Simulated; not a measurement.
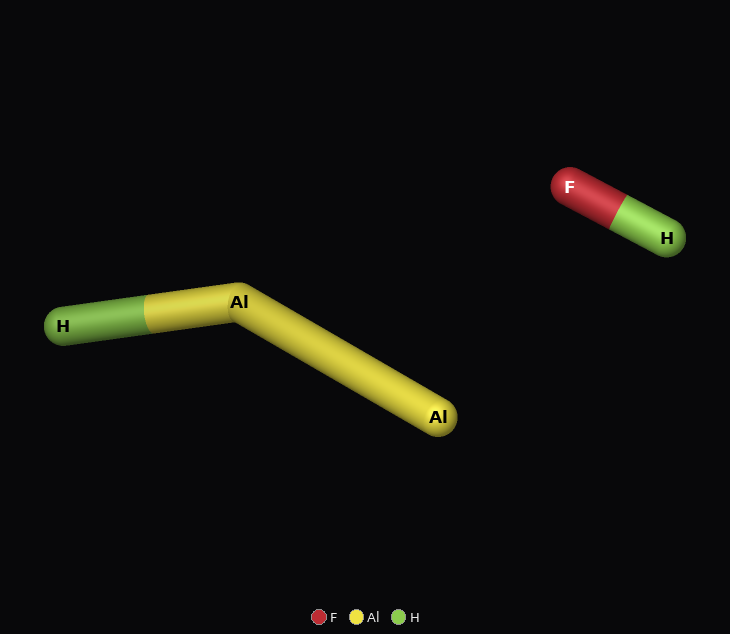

Charge 0, doublet. The computed structure is the end point of a PBE-D4/def2-SVP optimisation. No frequency run is at hand to confirm it as a minimum. Properties computed with UKS PBE-D4/def2-SVP.

> Estimate the dipole moment.

2.75 D.

> Estimate the ⟨S²⟩ of the determinant.

0.760.

The run behind this (5 atoms in its input) needed 30 s (wall time) on 2 threads of Arm Neoverse V2. The host was shared with other jobs. The program was a development build.
